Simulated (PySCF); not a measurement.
# One shape, several levels: C7H8 (6-methylfulvene)

Aim: a comparison of 3 runs (B3LYP/6-31G*, r2SCAN/6-31G*, wB97X/6-31G*) of C7H8 (6-methylfulvene). The job is set up through a Python script.

The calculation is run with PySCF 2.14.0.

### Step 1. Starting point

The species is C7H8 (15 atoms), meant as a singlet with charge 0. As SMILES, `CC=C1C=CC=C1`. The C1–C2 distance was set to 2.683 Å, away from the relaxed value. At this shape a bond of the SMILES string is far longer than usual.

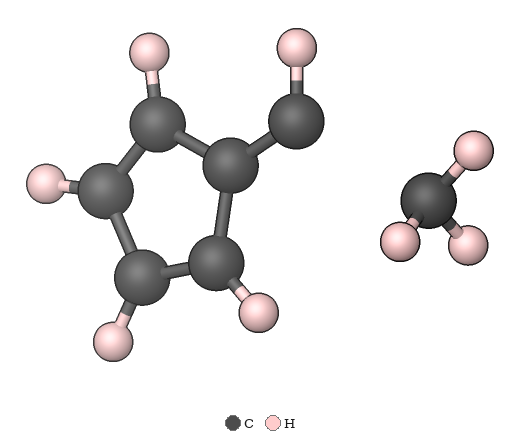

The structure, seen from a chosen angle (carbon dark grey, hydrogen pink).

### Step 2. The energy at B3LYP/6-31G(d) (spherical functions) (run 1)

Input file job.py:

```python
from pyscf import gto, dft

molecule = gto.Mole()
molecule.atom = [
    ('C', (0.940116, -1.937529, 2.726646)),
    ('C', (-0.027130, -1.389340, 0.285060)),
    ('C', (-0.119920, -0.159440, -0.242580)),
    ('C', (0.266380, 1.112240, 0.360130)),
    ('C', (0.001290, 2.091670, -0.523040)),
    ('C', (-0.564180, 1.505220, -1.726240)),
    ('C', (-0.638840, 0.172160, -1.566540)),
    ('H', (0.356596, -1.424279, 3.490666)),
    ('H', (1.968566, -1.588179, 2.815116)),
    ('H', (0.916126, -3.004729, 2.928726)),
    ('H', (-0.363430, -2.231570, -0.306380)),
    ('H', (0.687340, 1.214980, 1.342280)),
    ('H', (0.168420, 3.145910, -0.390740)),
    ('H', (-0.863850, 2.074230, -2.588130)),
    ('H', (-1.007940, -0.555890, -2.264390)),
]
molecule.basis = '6-31g*'
molecule.max_memory = 1860
molecule.spin = 0
molecule.verbose = 4
molecule.build()

mf = dft.RKS(molecule)
mf.xc = 'b3lyp'
mf.conv_tol = 1e-10
mf.grids.level = 5
mf.kernel()
if not mf.converged:
    mf = mf.newton().run(mf.mo_coeff, mf.mo_occ)

energy = mf.e_tot
print('Final energy', energy)
```

The run is started by

```bash
$ OMP_NUM_THREADS=1 python job.py
```

The program printed:

```text
PySCF version 2.14.0

[... 89 lines left out ...]
converged SCF energy = -271.343184236328
Final energy -271.3431842363284
```

Run time: 93 s. Hardware: 1 thread of Intel Xeon at 2.50GHz (Skylake/Cascade Lake), shared host; peak memory 0.63 GiB.

### Step 3. A single-point energy at r2SCAN/6-31G(d) (spherical functions) (run 2)

Input file calc.py:

```python
from pyscf import gto, dft

molecule = gto.M(
    atom='''
C    0.940116  -1.937529   2.726646
C   -0.027130  -1.389340   0.285060
C   -0.119920  -0.159440  -0.242580
C    0.266380   1.112240   0.360130
C    0.001290   2.091670  -0.523040
C   -0.564180   1.505220  -1.726240
C   -0.638840   0.172160  -1.566540
H    0.356596  -1.424279   3.490666
H    1.968566  -1.588179   2.815116
H    0.916126  -3.004729   2.928726
H   -0.363430  -2.231570  -0.306380
H    0.687340   1.214980   1.342280
H    0.168420   3.145910  -0.390740
H   -0.863850   2.074230  -2.588130
H   -1.007940  -0.555890  -2.264390
''',
    charge=0,
    basis='6-31g*',
    spin=0,
    max_memory=1860,
    verbose=4,
)

mf = dft.RKS(molecule)
mf.xc = 'r2scan'
mf.conv_tol = 1e-10
mf.grids.level = 5
mf.kernel()
if not mf.converged:
    mf = mf.newton().run(mf.mo_coeff, mf.mo_occ)

etot = mf.e_tot
print('Final energy', etot)
```

The run is started by

```bash
$ OMP_NUM_THREADS=1 python calc.py
```

The program printed:

```text
PySCF version 2.14.0

[... 96 lines left out ...]
converged SCF energy = -271.167921749815
Final energy -271.1679217498146
```

It took 2.6 min on 1 thread of Intel Xeon at 2.50GHz (Skylake/Cascade Lake), shared host; peak memory 0.69 GiB.

### Step 4. The energy at wB97X/6-31G(d) (spherical functions) (run 3)

Input file start.xyz:

```xyz
15
C7H8
C      0.940116    -1.937529     2.726646
C     -0.027130    -1.389340     0.285060
C     -0.119920    -0.159440    -0.242580
C      0.266380     1.112240     0.360130
C      0.001290     2.091670    -0.523040
C     -0.564180     1.505220    -1.726240
C     -0.638840     0.172160    -1.566540
H      0.356596    -1.424279     3.490666
H      1.968566    -1.588179     2.815116
H      0.916126    -3.004729     2.928726
H     -0.363430    -2.231570    -0.306380
H      0.687340     1.214980     1.342280
H      0.168420     3.145910    -0.390740
H     -0.863850     2.074230    -2.588130
H     -1.007940    -0.555890    -2.264390
```

Input file job.py:

```python
from pyscf import gto, dft

mol = gto.M(
    atom='start.xyz',
    max_memory=1860,
    verbose=3,
    basis='6-31g*',
    spin=0,
)

myscf = dft.RKS(mol, xc='wb97x')
myscf.conv_tol = 1e-10
myscf.grids.level = 5
myscf.kernel()
if not myscf.converged:
    myscf = myscf.newton().run(myscf.mo_coeff, myscf.mo_occ)

e_tot = myscf.e_tot
print('Final energy', e_tot)
```

The run is started by

```bash
$ OMP_NUM_THREADS=1 python job.py
```

The program printed:

```text
converged SCF energy = -271.245237291365
Final energy -271.2452372913648
```

It took 2.7 min on 1 thread of Intel Xeon at 2.50GHz (Skylake/Cascade Lake), shared host; peak memory 0.63 GiB.

### Step 5. All runs side by side

```csv
run,level,energy (Eh),dipole moment (D),HOMO energy (eV),LUMO energy (eV),wall time
1,B3LYP/6-31G* (spherical functions),-271.343184,1.10,-5.72,-2.61,93 s
2,r2SCAN/6-31G* (spherical functions),-271.167922,1.00,-5.16,-3.27,2.6 min
3,wB97X/6-31G* (spherical functions),-271.245237,1.26,-8.30,-0.32,2.7 min
```

### Step 6. Outcome

```
            quantity          value
 run 3: total energy  -271.24524 Eh
run 3: dipole moment         1.26 D
  run 3: HOMO energy       -8.30 eV
  run 3: LUMO energy       -0.32 eV
run 3: HOMO–LUMO gap        7.98 eV
```

The dipole moment (its size) runs from 1.00 D (r2SCAN/6-31G*) to 1.26 D (wB97X/6-31G*). The HOMO–LUMO gap runs from 1.89 eV (r2SCAN/6-31G*) to 7.98 eV (wB97X/6-31G*). Totals of different functionals can't be ranked against each other. In runs 1, 2, 3 a closed-shell determinant meets a far-stretched bond, which it describes badly. All runs together took 6.8 min, the longest 2.7 min.
